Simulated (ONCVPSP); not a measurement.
**Cm: pseudopotential generation**

System: curium (Cm, Z = 96), core [Xe] 4f14 5d10, reference valence 5f7 6s2 6p6 6d1 7s1.5 (an ion of charge +0.5), valence charge 18.
Method: ONCV potential, PBE, scalar-relativistic, made with ONCVPSP 4.0.1.

Results in brief:

- outcome: generated, with a ghost state
- cutoffs needed: 321 Ha and 347 Ha (the cutoffs at which the residual kinetic energy of the hardest occupied pseudo-wave falls to 1 and 0.1 mHa per electron)
- ghost test: GHOST(-) flagged for s at -295.7 eV, p at -157.4 eV, d at -73.9 eV, f at -442.0 eV; no localised positive-energy state flagged (flags above 300 eV left out)
- largest excitation error: +29 meV (all-electron minus pseudo) for 5f7 6s2 6p6 6d0 7s2 7p1, out of 4 test configurations
- rms error of d²Exc/dni dnj: 4.73 mHa without and 2.82 mHa with the model core
- range over which the phases arctan(r R′/R) at the test radius agree within 0.05 rad (a looser test near the poles than one of phase shifts): s: up to about 1.6 Ha; p: up to about 4.0 Ha; f: over the whole range computed; d: not judged, the stored energies step over a narrow level
- hardware: 1 CPU thread, shared host
- wall time: 7.6 s

Remarks:

The potential has a bound ghost state, so it can't be used as it stands.

Input file:
```
# ATOM AND REFERENCE CONFIGURATION
# atsym  z   nc   nv     iexc    psfile
  Cm 96.00   13    5        4      upf
#
#   n    l    f
    1    0    2.00
    2    0    2.00
    2    1    6.00
    3    0    2.00
    3    1    6.00
    3    2   10.00
    4    0    2.00
    4    1    6.00
    4    2   10.00
    4    3   14.00
    5    0    2.00
    5    1    6.00
    5    2   10.00
    5    3    7.00
    6    0    2.00
    6    1    6.00
    6    2    1.00
    7    0    1.50
#
# PSEUDOPOTENTIAL AND OPTIMIZATION
# lmax
    3
#
#   l,   rc,      ep,       ncon, nbas, qcut
    0    2.60    0.00    3    7    2.80
    1    2.45    0.00    3    7    4.50
    2    4.00    0.00    5   10    2.90
    3    1.15    0.00    5   10    6.50
#
# LOCAL POTENTIAL
# lloc, lpopt,  rc(5),   dvloc0
    4    5    0.95    1.00
#
# VANDERBILT-KLEINMAN-BYLANDER PROJECTORs
# l, nproj, debl
    0    2    0.50
    1    2    1.10
    2    2    2.00
    3    2    2.30
#
# MODEL CORE CHARGE
# icmod, fcfact, rcfact
    3    1.75    1.30
#
# LOG DERIVATIVE ANALYSIS
# epsh1, epsh2, depsh
   -4.00    5.00    0.02
#
# OUTPUT GRID
# rlmax, drl
    6.00    0.01
#
# TEST CONFIGURATIONS
# ncnf
    4
# nvcnf
#   n    l    f
    5
    5    3    7.00
    6    0    2.00
    6    1    6.00
    6    2    1.00
    7    0    2.00
#
    5
    5    3    7.00
    6    0    2.00
    6    1    6.00
    6    2    1.00
    7    0    1.00
#
    5
    5    3    7.00
    6    0    2.00
    6    1    6.00
    6    2    1.00
    7    0    0.00
#
    6
    5    3    7.00
    6    0    2.00
    6    1    6.00
    6    2    0.00
    7    0    2.00
    7    1    1.00
#
```

Launched with:
```bash
oncvpsp.x < Cm.dat > Cm.out
```

Output (extracts):
```
ONCVPSP  (Optimized Norm-Conservinng Vanderbilt PSeudopotential)
scalar-relativistic version 4.0.1

#   n    l    f        energy (Ha)
    1    0    2.00    -4.7402575E+03
    2    0    2.00    -9.0120863E+02
    2    1    6.00    -7.3599912E+02
    3    0    2.00    -2.3083149E+02
    3    1    6.00    -1.8547977E+02
    3    2   10.00    -1.4894502E+02
    4    0    2.00    -6.0467480E+01
    4    1    6.00    -4.5694172E+01
    4    2   10.00    -3.1798803E+01
    4    3   14.00    -1.7396028E+01
    5    0    2.00    -1.3868509E+01
    5    1    6.00    -9.2075512E+00
    5    2   10.00    -4.5606285E+00
    5    3    7.00    -3.6222403E-01
    6    0    2.00    -2.1725188E+00
    6    1    6.00    -1.0663250E+00
    6    2    1.00    -1.7609751E-01
    7    0    1.50    -2.6151552E-01

Reference configufation results
  iterations    28
  all-electron total energy (Ha)   -3.12255495D+04

Begin loop to  construct optimized pseudo wave functions
and semi-local pseudopoentials for all angular momenta

Calculating optimized projector #   1

 for l=   0

    Fraction of norm inside rc  0.991044
    Optimizing pswf for qcut=   2.79 a_B^-1,  ecut=   3.90 Ha
    Residual kinetic energy error=  7.19D-04 Ha

    Energy error per electron        Cutoff
         Ha          eV             Ha
         0.01000     0.27211        2.80
         0.00100     0.02721        3.92
         0.00010     0.00272       10.67
         0.00001     0.00027       20.65

Calculating optimized projector #   2

 for l=   0

    Fraction of norm inside rc  0.179148
    Optimizing pswf for qcut=   2.79 a_B^-1,  ecut=   3.90 Ha
    Residual kinetic energy error=  4.07D-04 Ha

    Energy error per electron        Cutoff
         Ha          eV             Ha
         0.01000     0.27211        2.45
         0.00100     0.02721        3.64
         0.00010     0.00272       11.24
         0.00001     0.00027       30.32

   Wellstate for l =  1  n =  7
     eigenvalue =   0.0337
     asymptotic potential =   0.5337
     half-point radius =  5.0216

Calculating optimized projector #   1

 for l=   1

    Fraction of norm inside rc  0.906035
    Optimizing pswf for qcut=   4.50 a_B^-1,  ecut=  10.12 Ha
    Residual kinetic energy error=  4.70D-06 Ha

    Energy error per electron        Cutoff
         Ha          eV             Ha
         0.01000     0.27211        4.45
         0.00100     0.02721        5.70
         0.00010     0.00272        6.82
         0.00001     0.00027        7.85

Calculating optimized projector #   2

 for l=   1

    Fraction of norm inside rc  0.099933
    Optimizing pswf for qcut=   4.50 a_B^-1,  ecut=  10.12 Ha
    Residual kinetic energy error=  1.83D-05 Ha

    Energy error per electron        Cutoff
         Ha          eV             Ha
         0.01000     0.27211        3.76
         0.00100     0.02721        5.10
         0.00010     0.00272        6.89
         0.00001     0.00027       13.09

   Wellstate for l =  2  n = 10
     eigenvalue =   1.8239
     asymptotic potential =   2.3239
     half-point radius =  7.5209

Calculating optimized projector #   1

 for l=   2

    Fraction of norm inside rc  0.814881
    Optimizing pswf for qcut=   2.90 a_B^-1,  ecut=   4.21 Ha
    Residual kinetic energy error=  5.72D-04 Ha

    Energy error per electron        Cutoff
         Ha          eV             Ha
         0.01000     0.27211        3.04
         0.00100     0.02721        4.05
         0.00010     0.00272       13.43
         0.00001     0.00027       22.60

Calculating optimized projector #   2

 for l=   2

    Fraction of norm inside rc  0.179740
    Optimizing pswf for qcut=   2.90 a_B^-1,  ecut=   4.21 Ha
    Residual kinetic energy error=  1.91D-02 Ha

    Energy error per electron        Cutoff
         Ha          eV             Ha
         0.01000     0.27211        4.73
         0.00100     0.02721       18.07
         0.00010     0.00272       28.37
         0.00001     0.00027       30.83

   Wellstate for l =  3  n =  7
     eigenvalue =   1.9378
     asymptotic potential =   2.4378
     half-point radius =  3.8378

Calculating optimized projector #   1

 for l=   3

    Fraction of norm inside rc  0.529559
    Optimizing pswf for qcut=   6.48 a_B^-1,  ecut=  21.01 Ha
    Residual kinetic energy error=  1.07D+00 Ha

    Energy error per electron        Cutoff
         Ha          eV             Ha
         0.01000     0.27211      278.32
         0.00100     0.02721      320.77
         0.00010     0.00272      346.63
         0.00001     0.00027      416.57

Calculating optimized projector #   2

 for l=   3

    Fraction of norm inside rc  0.055188
    Optimizing pswf for qcut=   6.48 a_B^-1,  ecut=  21.01 Ha
    Residual kinetic energy error=  2.56D-01 Ha

    Energy error per electron        Cutoff
         Ha          eV             Ha
         0.01000     0.27211       44.96
         0.00100     0.02721      340.28
         0.00010     0.00272      394.07
         0.00001     0.00027      424.32

Construct Vanderbilt / Kleinmman-Bylander projectors

B matrix Hermiticity error, ll=   0
   1   2    2.2317E-04

  Orthonormal projector coefficients  2.0127E+01  1.6582E+00

B matrix Hermiticity error, ll=   1
   1   2    1.1192E-04

  Orthonormal projector coefficients  1.2574E+01  6.9120E-01

B matrix Hermiticity error, ll=   2
   1   2   -7.6136E-05

  Orthonormal projector coefficients  5.7621E+00 -9.6691E-01

B matrix Hermiticity error, ll=   3
   1   2   -4.1048E-04

  Orthonormal projector coefficients -1.5398E+02 -8.1736E+01

Model core correction analysis
  based on d2Exc/dn_idn_j

d2excae - all-electron derivatives

   -1.576220D-02   -1.538415D-02   -1.149148D-02   -4.294616D-03
   -2.199922D-03
   -1.538398D-02   -2.235339D-02   -1.768033D-02   -4.861845D-03
   -1.522969D-03
   -1.149129D-02   -1.768027D-02   -1.990823D-02   -1.004351D-02
   -3.650444D-03
   -4.294409D-03   -4.861666D-03   -1.004324D-02   -1.818095D-02
   -1.888087D-02
   -2.199427D-03   -1.522605D-03   -3.649079D-03   -1.887889D-02
   -2.681559D-02

d2excps - pseudofunction derivatives with no core correction

   -2.954933D-02   -2.459778D-02   -1.696736D-02   -4.303676D-03
   -2.856552D-03
   -2.459624D-02   -3.360475D-02   -1.840106D-02   -4.180950D-03
   -3.237460D-03
   -1.696739D-02   -1.840109D-02   -2.002953D-02   -9.608836D-03
   -3.770613D-03
   -4.303409D-03   -4.180677D-03   -9.608394D-03   -2.001385D-02
   -1.965855D-02
   -2.856095D-03   -3.237175D-03   -3.769231D-03   -1.965663D-02
   -2.695993D-02

rms 2nd derivative error    4.733405E-03

rmatch, rhocmatch    1.0514    9.9173

Teter function model core charge with specified parameters

d2excps - pseudofunction derivatives with core correction

   -2.486070D-02   -2.149304D-02   -1.549134D-02   -4.250931D-03
   -2.604572D-03
   -2.149312D-02   -2.288265D-02   -1.667594D-02   -4.140148D-03
   -1.895168D-03
   -1.549123D-02   -1.667582D-02   -1.932902D-02   -9.594551D-03
   -3.620735D-03
   -4.250660D-03   -4.139870D-03   -9.594106D-03   -2.002045D-02
   -1.965529D-02
   -2.604098D-03   -1.894816D-03   -3.619354D-03   -1.965337D-02
   -2.678031D-02

rms 2nd derivative error    2.819181E-03

Pseudoatom total energy  -97.300905

Diagnostic tests using Vanderbilt-Kleinman-Bylander pseudopotentials
  1 or more projectors used as specified by nproj input data

   l    rcore       rmatch      e in        delta e   norm test  slope test

   0   2.6101681   2.6894184  -2.1725188  -0.0000039   1.0001374   1.0001193
   0   2.6101681   2.6894184  -0.2615155   0.0000207   1.0000833   0.9997733

   1   2.4586045   2.5332530  -1.0663250   0.0000110   1.0001345   1.0001458
   1   2.4586045   2.5332530   0.0336750   0.0000244   1.0001798   1.0001798

   2   4.0153470   4.1372616  -0.1760975  -0.0000001   1.0000121   1.0000146
   2   4.0153470   4.1372616   1.8239025   0.0000100   1.0000280   1.0000280

   3   1.1501252   1.1850455  -0.3622240   0.0000526   1.0002566   1.0001840
run_diag: lschvkbbe ERROR   2   4   3  60  1.93777598E+00  1.69399838E+00
   3   1.1501252   1.1850455   1.9377760  -0.2437776   0.3655630   0.5270741

 Testing for bound ghosts
   n   l    E NL Schr. Eq   E Basis Diag.   E Cutoff

       0                      -10.865671     28.21  WARNING - GHOST(-)
   1   0       -2.172523       -2.172410     28.21
   2   0       -0.261495       -0.257033     28.21

       1                       -5.782852     37.06  WARNING - GHOST(-)
   2   1       -1.066314       -1.066313     37.06

       2                       -2.715011     34.41  WARNING - GHOST(-)
   3   2       -0.176098       -0.176064     34.41

       3                      -16.243654    461.28  WARNING - GHOST(-)
   4   3       -0.362171       -0.350326    461.28

 Testing for highly-localized positive-energy ghosts
       l    <radius>/rc     E Basis Diag.   E Cutoff

       3        0.951749       66.104251    461.28  WARNING - GHOST(+)

       3        0.374120      130.547955    461.28  WARNING - GHOST(+)

       3        0.802534      202.832115    461.28  WARNING - GHOST(+)

Test configuration 0

   n   l     f        eae           eps        diff
   1   0  2.0000-4740.25746108
   2   0  2.0000 -901.20862555
   2   1  6.0000 -735.99911591
   3   0  2.0000 -230.83149306
   3   1  6.0000 -185.47977138
   3   2 10.0000 -148.94501760
   4   0  2.0000  -60.46748003
   4   1  6.0000  -45.69417151
   4   2 10.0000  -31.79880264
   4   3 14.0000  -17.39602813
   5   0  2.0000  -13.86850856
   5   1  6.0000   -9.20755120
   5   2 10.0000   -4.56062849
   5   3  7.0000   -0.36222403   -0.36217148    5.26D-05
   6   0  2.0000   -2.17251879   -2.17252268   -3.89D-06
   6   1  6.0000   -1.06632496   -1.06631400    1.10D-05
   6   2  1.0000   -0.17609751   -0.17609764   -1.27D-07
   7   0  1.5000   -0.26151552   -0.26149483    2.07D-05

    Total energies and differences
      AE_ref= -3.12255495D+04  AE_tst= -3.12255495D+04  dif=  0.00D+00
      PS_ref= -9.73009050D+01  PS_tst= -9.73009050D+01  dif=  0.00D+00
      PSP excitation error=  0.00D+00

Test configuration 1

   n   l     f        eae           eps        diff
   1   0  2.0000-4740.14456048
   2   0  2.0000 -901.09617575
   2   1  6.0000 -735.88666350
   3   0  2.0000 -230.71916130
   3   1  6.0000 -185.36743884
   3   2 10.0000 -148.83270103
   4   0  2.0000  -60.35510509
   4   1  6.0000  -45.58179679
   4   2 10.0000  -31.68643659
   4   3 14.0000  -17.28367390
   5   0  2.0000  -13.75614870
   5   1  6.0000   -9.09517914
   5   2 10.0000   -4.44826456
   5   3  7.0000   -0.24988151   -0.24897296    9.09D-04
   6   0  2.0000   -2.05989006   -2.05893909    9.51D-04
   6   1  6.0000   -0.95364642   -0.95334523    3.01D-04
   6   2  1.0000   -0.07374954   -0.07378546   -3.59D-05
   7   0  2.0000   -0.16635620   -0.16626040    9.58D-05

    Total energies and differences
      AE_ref= -3.12255495D+04  AE_tst= -3.12256561D+04  dif= -1.07D-01
      PS_ref= -9.73009050D+01  PS_tst= -9.74075241D+01  dif= -1.07D-01
      PSP excitation error=  3.25D-05

Test configuration 2

   n   l     f        eae           eps        diff
   1   0  2.0000-4740.38169311
   2   0  2.0000 -901.33230017
   2   1  6.0000 -736.12279464
   3   0  2.0000 -230.95495246
   3   1  6.0000 -185.60323064
   3   2 10.0000 -149.06846491
   4   0  2.0000  -60.59098764
   4   1  6.0000  -45.81767896
   4   2 10.0000  -31.92229946
   4   3 14.0000  -17.51950372
   5   0  2.0000  -13.99198447
   5   1  6.0000   -9.33104959
   5   2 10.0000   -4.68413929
   5   3  7.0000   -0.48560175   -0.48658425   -9.83D-04
   6   0  2.0000   -2.29636862   -2.29749234   -1.12D-03
   6   1  6.0000   -1.18986085   -1.19021302   -3.52D-04
   6   2  1.0000   -0.28776700   -0.28764240    1.25D-04
   7   0  1.0000   -0.36333840   -0.36352041   -1.82D-04

    Total energies and differences
      AE_ref= -3.12255495D+04  AE_tst= -3.12253936D+04  dif=  1.56D-01
      PS_ref= -9.73009050D+01  PS_tst= -9.71449061D+01  dif=  1.56D-01
      PSP excitation error= -1.25D-04

Test configuration 3

   n   l     f        eae           eps        diff
   1   0  2.0000-4740.65808961
   2   0  2.0000 -901.60723908
   2   1  6.0000 -736.39774501
   3   0  2.0000 -231.22917734
   3   1  6.0000 -185.87745222
   3   2 10.0000 -149.34267322
   4   0  2.0000  -60.86531688
   4   1  6.0000  -46.09200579
   4   2 10.0000  -32.19659781
   4   3 14.0000  -17.79373307
   5   0  2.0000  -14.26617465
   5   1  6.0000   -9.60530148
   5   2 10.0000   -4.95844782
   5   3  7.0000   -0.75912381   -0.76289762   -3.77D-03
   6   0  2.0000   -2.57127841   -2.57536331   -4.08D-03
   6   1  6.0000   -1.46269050   -1.46408887   -1.40D-03
   6   2  1.0000   -0.53375787   -0.53284907    9.09D-04

    Total energies and differences
      AE_ref= -3.12255495D+04  AE_tst= -3.12249220D+04  dif=  6.27D-01
      PS_ref= -9.73009050D+01  PS_tst= -9.66724881D+01  dif=  6.28D-01
      PSP excitation error= -9.78D-04

Test configuration 4

   n   l     f        eae           eps        diff
   1   0  2.0000-4740.23977651
   2   0  2.0000 -901.19275256
   2   1  6.0000 -735.98323989
   3   0  2.0000 -230.81471995
   3   1  6.0000 -185.46297833
   3   2 10.0000 -148.92844046
   4   0  2.0000  -60.45066065
   4   1  6.0000  -45.67738833
   4   2 10.0000  -31.78207121
   4   3 14.0000  -17.37919082
   5   0  2.0000  -13.85196056
   5   1  6.0000   -9.19128901
   5   2 10.0000   -4.54519861
   5   3  7.0000   -0.34667072   -0.33983370    6.84D-03
   6   0  2.0000   -2.15944197   -2.15111389    8.33D-03
   6   1  6.0000   -1.04846594   -1.04452408    3.94D-03
   7   0  2.0000   -0.21607624   -0.21536259    7.14D-04
   7   1  1.0000   -0.07151503   -0.07165222   -1.37D-04

    Total energies and differences
      AE_ref= -3.12255495D+04  AE_tst= -3.12256064D+04  dif= -5.70D-02
      PS_ref= -9.73009050D+01  PS_tst= -9.73589246D+01  dif= -5.80D-02
      PSP excitation error=  1.05D-03
```

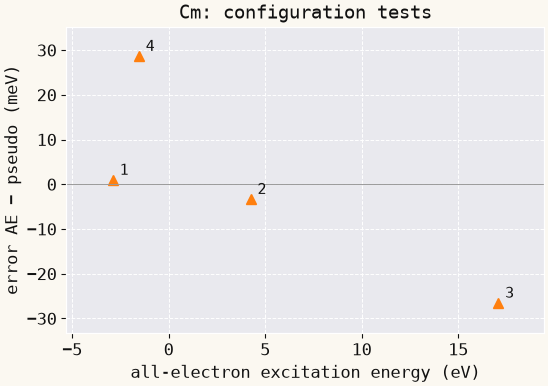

Fig. 1: Errors, all-electron minus pseudo, of the energies of valence configurations relative to the unpolarised reference 5f7 6s2 6p6 6d1 7s1.5. Points: 1 = 5f7 6s2 6p6 6d1 7s2; 2 = 5f7 6s2 6p6 6d1 7s1; 3 = 5f7 6s2 6p6 6d1 7s0; 4 = 5f7 6s2 6p6 6d0 7s2 7p1.

- Worst configuration: 5f7 6s2 6p6 6d0 7s2 7p1 (neutral): the error is +29 meV on an all-electron energy of -1.55 eV relative to the reference, or 1.8 %.
- Configurations within 10 meV and within 50 meV: 2 and 4 of 4.
- Errors in meV: 5f7 6s2 6p6 6d1 7s2: +0.9; 5f7 6s2 6p6 6d1 7s1: -3.4; 5f7 6s2 6p6 6d1 7s0: -27; 5f7 6s2 6p6 6d0 7s2 7p1: +29. The potential isn't sound: its ghost test gives GHOST(-) flagged for s at -295.7 eV, p at -157.4 eV, d at -73.9 eV, f at -442.0 eV; no localised positive-energy state flagged (flags above 300 eV left out).

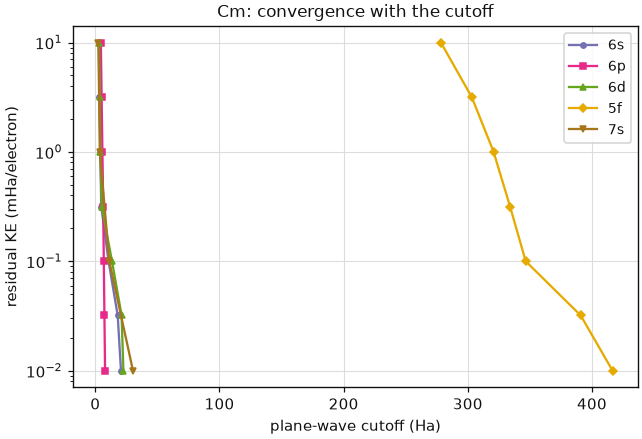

Fig. 2: Residual kinetic energy of the pseudo-waves (the first of each channel, and further valence shells) beyond the plane-wave cutoff, as the generator prints it.

- Cutoffs for the occupied states: 321 Ha for 1 mHa and 347 Ha for 0.1 mHa per electron. The first is set by 5f.
- Hardest wave at 1 mHa per electron: 5f, with rc = 1.15 bohr and qcut = 6.5 1/bohr. The optimisation minimises, but can't always remove, the kinetic energy above qcut²/2 = 21.1 Ha, and a larger rc would as a rule soften the wave at some cost in transferability.
- Cutoffs for 1 mHa per electron: 5f: 321 Ha; 6p: 5.7 Ha; 6d: 4.1 Ha; 6s: 3.9 Ha; 7s: 3.6 Ha.

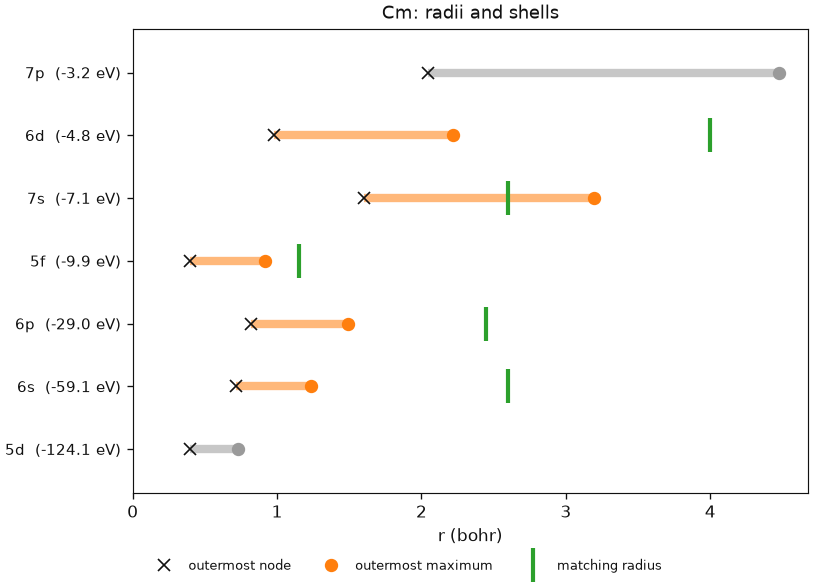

Fig. 3: Outer shells of the all-electron reference atom: each bar runs from the outermost node (or the nucleus) to the outermost maximum of u(r); the tick is the radius chosen for the pseudo-wave. Shells without a tick have no pseudo-wave of their own. Levels, nodes and maxima are from ld1.x, scalar-relativistic.

- Radii against the shells: 6s: 2.60 bohr, outside the maximum; 6p: 2.45 bohr, outside the maximum; 5f: 1.15 bohr, outside the maximum; 7s: 2.60 bohr, between node and maximum; 6d: 4.00 bohr, outside the maximum.

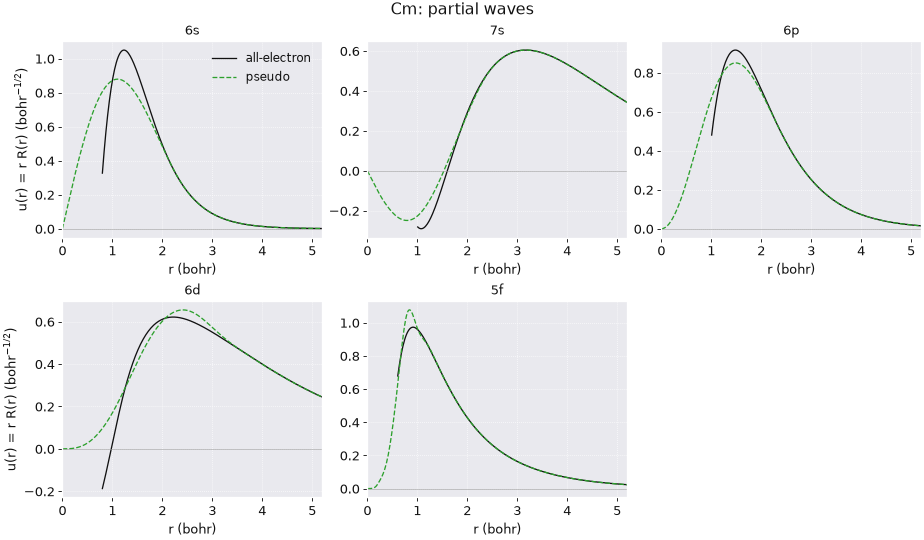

Fig. 4: Partial waves u(r) = r R(r), all-electron (solid) and pseudo (dashed). The innermost oscillations of some all-electron curves aren't drawn. Reference configuration 5f7 6s2 6p6 6d1 7s1.5.

- Matching radii: 6s at 2.60 bohr; 7s at 2.60 bohr; 6p at 2.45 bohr; 6d at 4.00 bohr; 5f at 1.15 bohr. The curves merge smoothly, so the plot gives these only roughly.
- Nodes of the pseudo-waves: 6s has no node; 7s has a node at about 1.5 bohr; 6p has no node; 6d has no node; 5f has no node. A node in 7s is expected, since a lower shell of the same l is also in the valence and the two must stay orthogonal.
